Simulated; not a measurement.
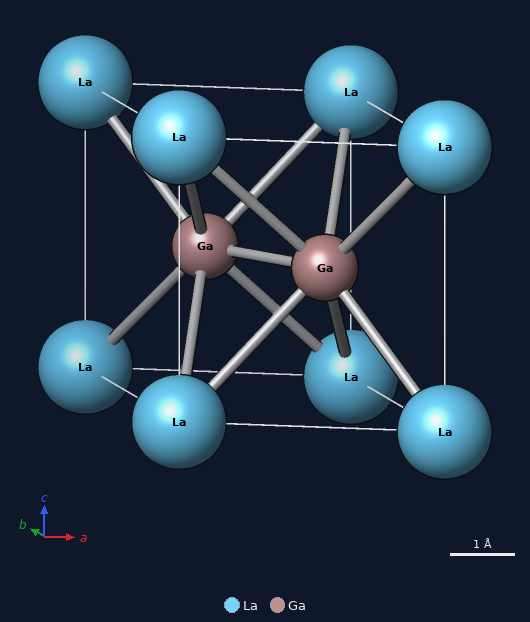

**Figure 1.** The structure (ball-and-stick view of the cell of the calculation, seen slightly off an axis). Near neighbours in the crystal (not all of them lie inside the picture): La has 12 Ga at 3.35 Å; Ga has 3 Ga at 2.44 Å and 6 La at 3.35 Å.

## Single-point calculation, with input and output: LaGa2

- system: LaGa2 (P6/mmm, 3 atoms in the cell)
- method: DFT PBE, scalar-relativistic, plane waves, PAW, no spin polarisation

The structure was built on a prototype by a generator; it need not be a known phase.

### Input
```yaml
crystal:
  lattice:
    - [4.2337748042, 0.0, 0.0]
    - [-2.1168874021, 3.6665565344, 0.0]
    - [0.0, 0.0, 4.5841707423]
  atoms:
    - { symbol: La, position: [0.0, 0.0, 0.0] }
    - { symbol: Ga, position: [0.3333333333, 0.6666666667, 0.5] }
    - { symbol: Ga, position: [0.6666666667, 0.3333333333, 0.5] }
basis:
  ecutwfc: 420
kpoints:
  mp_grid: { grid: [6, 6, 4] }
hamiltonian:
  xc: pbe
scf:
  occupations: { method: gaussian, width: 0.1 }
output:
  forces: true
  stress: true
  eigenvalues: true
```

Run as:
```bash
dft run input.yaml --threads 4 --pin off --max-ram 10240MiB --backend cpu --events-out ev --progress --plain --runs-dir out
```

### What the program printed
```
Engine: dft, aarch64-unknown-linux-gnu
Pseudopotentials: kind: paw
Pseudopotential: La, paw, valence charge 11, recommended cutoff 420 eV (normal), La.paw
Pseudopotential: Ga, paw, valence charge 13, recommended cutoff 420 eV (normal), Ga.paw
Functional definition: PBE
  parameter kappa = 0.804
  parameter beta = 0.06672455060314922
  exchange = pbe_x(kappa = kappa, mu = beta*pi^2/3)
  correlation = pbe_c(beta = beta)
Crystal: 3 atoms, lattice volume = 71.162 Å³
Basis set: ecut = 420 eV, 1389 PW (Γ), exchange–correlation on 60×60×64 points (8 copies of the dense FFT grid, shifted against one another)
Bands: 23, of which v1, the nominal top of the filled ones, is band 19 counted from 1 (18 counted from 0)
Symmetry: 24 space group operations
Space group: P6/mmm (ITA 191), of the structure as read, at distance tolerance 4.1e-5 Å
k-points: 21 of 144
Non-local potential: La, projectors of the file, l = 0: 3, l = 1: 2, l = 2: 2, l = 3: 3
Non-local potential: Ga, projectors of the file, l = 0: 2, l = 1: 2, l = 2: 3, l = 3: 1
PAW form: soft (Blöchl's): semilocal exchange-correlation on the pseudo side does not see the compensation charge
PAW one-centre angular grid: La, 590 points (default); XC on 64 Gauss nodes
PAW one-centre angular grid: Ga, 590 points (default); XC on 64 Gauss nodes
Initial density: superposition of atomic densities (neutral atoms: chi_scale 0, normalization atom), corrected by the library's trained network
Initial wavefunctions: pseudopotential atomic-orbital guess
Functional: x = pbe(κ = 0.804, μ = 0.2195149727645171), c = pbe(β = 0.06672455060314922)
SCF iter   1: F=—  HF=-13818.197859 eV  |F-HF|=—  |Δ(HF+E_count)|=         —  Δρ=2.06e-3  dr2=1.09e-2  ethr=1.77e-3  ⟨swp⟩=5.0  Hψ=1895  notcnv=0
preconditioner: auto → Kerker (q_TF=auto, 2.447 Å⁻¹)  [metal: Δε(μ)=0.049 eV  Ē_g=13.516 eV  σ=0.100 eV  W_gap=0.27  n_scr=20 (ndim 8)  ℏωp=26.0 eV  f_vac=0.000  D(μ)=2.67/eV (n_scr^D=20)]
SCF iter   2: F=—  HF=-13818.195266 eV  |F-HF|=—  |Δ(HF+E_count)|=   2.59e-3  Δρ=1.46e-3  dr2=4.80e-3  ethr=2.95e-5  ⟨swp⟩=2.2  Hψ=905  notcnv=0
SCF iter   3: F=—  HF=-13818.194419 eV  |F-HF|=—  |Δ(HF+E_count)|=   8.47e-4  Δρ=9.96e-4  dr2=8.80e-4  ethr=1.30e-5  ⟨swp⟩=2.0  Hψ=787  notcnv=0
SCF iter   4: F=—  HF=-13818.193841 eV  |F-HF|=—  |Δ(HF+E_count)|=   5.79e-4  Δρ=2.71e-4  dr2=7.04e-5  ethr=2.38e-6  ⟨swp⟩=2.0  Hψ=788  notcnv=0
SCF iter   5: F=—  HF=-13818.193846 eV  |F-HF|=—  |Δ(HF+E_count)|=   5.35e-6  Δρ=9.75e-5  dr2=1.24e-5  ethr=1.90e-7  ⟨swp⟩=2.4  Hψ=811  notcnv=0
SCF iter   6: F=—  HF=-13818.193843 eV  |F-HF|=—  |Δ(HF+E_count)|=   3.25e-6  Δρ=2.80e-5  dr2=7.50e-7  ethr=3.36e-8  ⟨swp⟩=2.5  Hψ=822  notcnv=0
SCF iter   7: F=-13818.193843 eV  HF=-13818.193843 eV  |F-HF|=1.95e-8  |Δ(HF+E_count)|=   5.72e-8  Δρ=5.98e-6  dr2=2.80e-8  ethr=2.70e-10  ⟨swp⟩=4.9  Hψ=2387  notcnv=0
SCF 1 converged in 7 iterations: F = -13818.193843 eV  dr2 = 2.80e-8
  greatest PAW one-centre occupation: 0.994 electrons in one spin orbital (limit 2), on the Ga atom at site 2 (counted from 0), in its partial waves of l = 2
SCF converged after 7 iterations
Free energy (F): -13818.193843 eV
Harris-Foulkes:  -13818.193843 eV  (|F-HF|=1.95e-8)
Internal energy: -13818.180374 eV  (E = F + TS)
E sigma→0 (E₀):  -13818.187108 eV
Entropy (-TS):   -0.013468 eV (-4.489 meV/atom)
Fermi energy:    10.395491 eV
--- Per-component energies (eV) ---
  E_band       = -87.538011
  E_kinetic    = 424.267002
  E_local      = -4431.590100  (includes V_loc(G=0)·N_el)
  E_nonlocal   = 939.280575
  E_hartree    = 2061.472736
  E_xc         = -279.198627
  E_vxc        = -265.691201  (∫ρ·V_xc dr)
  E_paw        = -9388.483443  (= ΣΔE_a)
  E_vpaw       = -876.749885  (= ΣTr[D̂ρ^β])
  E_aug_tail   = -0.000216  (compensation charges beyond the density's cutoff)
  E_ewald      = -3143.928302
  E_smearing   = -0.013468  (= −TS)
  E_closure    = 0.000000  (closes the sum)
  Σ components = -13818.193843   (vs F -13818.193843, Δ=0.00e0)
--- Forces (eV/Å), atoms counted from 1 ---
  atom   1  La     0.00000000     0.00000000     0.00000000
  atom   2  Ga    -0.00000000    -0.00000000     0.00000000
  atom   3  Ga     0.00000000     0.00000000     0.00000000
  max |Σ_I F_I| component: 1.85e-17 eV/Å
--- Stress (GPa, compression-positive) ---
        3.144346       0.000000       0.000000
        0.000000       3.144346       0.000000
        0.000000       0.000000      -0.897764
  P = ⅓ Tr σ = 1.7970 GPa (17.970 kbar)
--- Band table (eV; the first three rows and the last of 21) ---
  k-point 0: bands = ["-22.0128", "-5.7484", "-5.5234", "-5.5234", "-3.9726", "-3.8974", "-3.8974", "-3.8567", "-3.8567", "-3.6930", "-3.6930", "-3.5997", "-3.5997", "-3.5514", "1.4497", "10.1222", "10.1222", "10.1683", "10.1949", "11.2825", "12.3861", "12.3861", "12.5533"]
  k-point 1: bands = ["-22.0093", "-5.8769", "-5.5165", "-5.5165", "-3.9642", "-3.8972", "-3.8972", "-3.8588", "-3.8588", "-3.7072", "-3.7072", "-3.5854", "-3.5854", "-3.5484", "1.9156", "8.2125", "10.4568", "10.4568", "11.5711", "11.6405", "12.1744", "12.1744", "12.4964"]
  k-point 2: bands = ["-22.0057", "-5.9975", "-5.5095", "-5.5095", "-3.9567", "-3.8970", "-3.8970", "-3.8609", "-3.8609", "-3.7188", "-3.7188", "-3.5738", "-3.5738", "-3.5454", "2.4749", "7.0894", "10.9990", "10.9990", "11.8018", "11.8018", "12.1242", "12.2593", "12.2593"]
  k-point 20: bands = ["-21.9721", "-5.8453", "-5.7876", "-5.7876", "-4.1387", "-3.9580", "-3.9580", "-3.9074", "-3.7032", "-3.7032", "-3.5783", "-3.5783", "-3.5530", "-3.3816", "4.2915", "4.2915", "8.5696", "10.0049", "10.0049", "12.3992", "12.5902", "12.5931", "12.5931"]
```

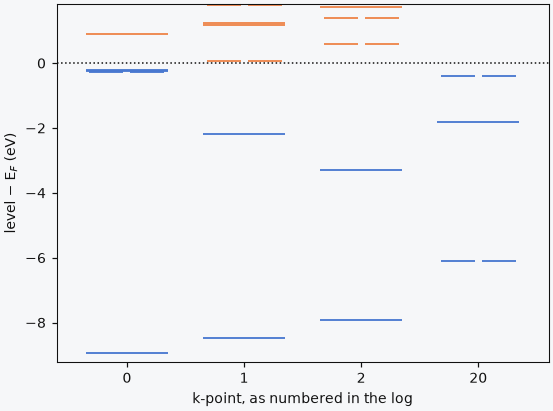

**Figure 2.** Kohn–Sham levels near the Fermi level (dotted) at the few k-points that the log prints; levels within 0.02 eV of each other stand side by side. The system is metallic on the full mesh.

### Summary

```csv
quantity,value
outcome,converged
space group (tolerance 0.01 Å),P6/mmm (191)
electrons treated,37
free energy,−13818.1938 eV
Fermi energy,10.395 eV
gap on the k-point mesh,none (metallic)
pressure,1.80 GPa
largest force (length of the vector),under 0.001 eV/Å
hardware,"4 threads of Arm Neoverse V1, 24 GiB of memory available, shared host"
wall time,0.79 s (CPU time 2.6 s)
peak memory,0.39 GiB
```
